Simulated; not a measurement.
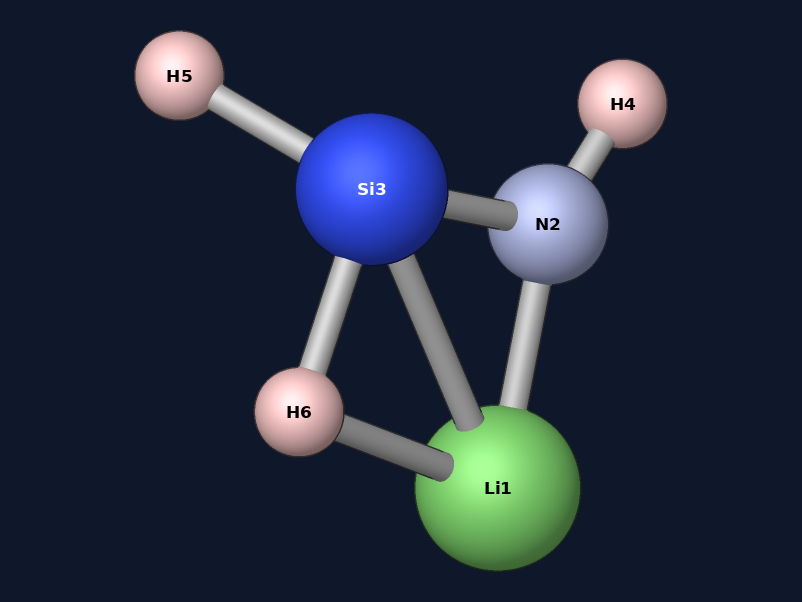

The questions are on Mulliken charges. Charge 0, doublet. Computed geometry: PBE0-D4/def2-TZVP optimisation. No frequency run is at hand to confirm it as a minimum. Method: UKS PBE0-D4/def2-TZVP.

Q: Which atom carries the highest charge (most positive or least negative)?

A: Li1 (0.74 e).

Q: And the lowest?

A: N2 (−0.83 e).

List the Mulliken charges.

```json
{"atom": "Li1", "value (e)": "0.74"}
{"atom": "N2", "value (e)": "−0.83"}
{"atom": "Si3", "value (e)": "0.08"}
{"atom": "H4", "value (e)": "0.21"}
{"atom": "H5", "value (e)": "−0.05"}
{"atom": "H6", "value (e)": "−0.15"}
```

Mulliken values depend strongly on the basis set and can even reverse the polarity of a bond.

Run time: the PBE0-D4/def2-TZVP relaxation behind this (6 atoms in its input) needed 16 s (wall time) on 2 threads of Intel Xeon 6975P-C. The host was shared with other jobs. The program was a development build.
